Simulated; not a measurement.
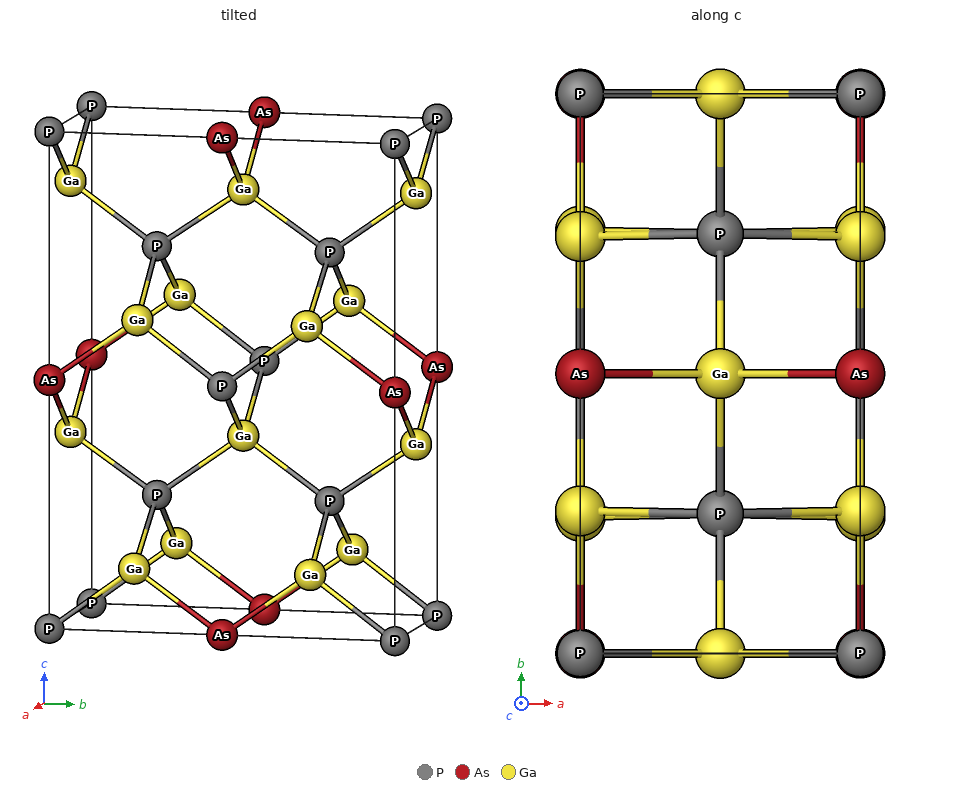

The crystal in a ball-and-stick representation, seen slightly off an axis and along the c axis. The box is the conventional unit cell; atoms on or close to its faces, edges and corners are drawn wherever they repeat.

Ga$_{4}$AsP$_{3}$, space group Amm2 (No. 38), a = 3.894 Å, b = 7.785 Å, c = 11.003 Å, α = 90.00°, β = 90.00°, γ = 90.00°. Starting structure: a structure type filled with these elements by a generator (whether the compound takes this form wasn't checked). Earlier steps of the study, as a rule a relaxation of our own, may have changed the cell and positions, so they can lie some per cent off the listed ones. It went into a calculation with the program.

This one geometry was computed with an electronic-structure code (DFT, plane waves, PAW) at five levels of theory: r2SCAN, PBE with spin-orbit coupling, HSE06, PBE0 and PBE. It was relaxed beforehand with r2SCAN.

**Which level gives the highest pressure at this volume, and what does that say about its equilibrium volume?**

Highest: PBE with spin-orbit coupling (2.5 GPa) and PBE (2.6 GPa), which points to the largest equilibrium volume. Lowest, with the smallest volume: r2SCAN (0.0 GPa) and PBE0 (0.4 GPa). Levels within 0.5 GPa of each other can't be told apart.

**How does the band gap change with the level of theory?**

PBE with spin-orbit coupling: a gap of 1.27 eV, direct; PBE: a gap of 1.32 eV, direct; r2SCAN: a gap of 1.67 eV, indirect; HSE06: a gap of 2.04 eV, indirect; PBE0: a gap of 2.71 eV, indirect.

**Collect the results in a table.**

| level | cutoff (eV) | k-mesh of the run's cell | gap (eV) | pressure (GPa) |
| --- | --- | --- | --- | --- |
| r2SCAN | 500 | 6×4×4 | 1.67 | 0.0 |
| PBE with spin-orbit coupling | 420 | 6×4×4 | 1.27 | 2.5 |
| HSE06 | 420 | 4×2×2 | 2.04 | 0.7 |
| PBE0 | 420 | 4×2×2 | 2.71 | 0.4 |
| PBE | 420 | 6×4×4 | 1.32 | 2.6 |

Gaps are taken on the k-mesh, the band path or extra points of each run.

Time and hardware: 5 timed runs behind this (inputs of 8 atoms) took 9.1 to 57 s of wall time each (median 47 s), on 4 threads of Intel Xeon Platinum 8488C (Sapphire Rapids). Among them: r2SCAN single point, 9.1 s; PBE band structure, 10 s; PBE0 single point, 57 s; HSE06 single point, 57 s. Launch command: `dft run input.yaml --threads 4 --pin off --max-ram 6451MiB --backend cpu --events-out ev --progress --plain --runs-dir out`. This isn't a like-for-like benchmark. The hosts were shared, and the program was a development build.
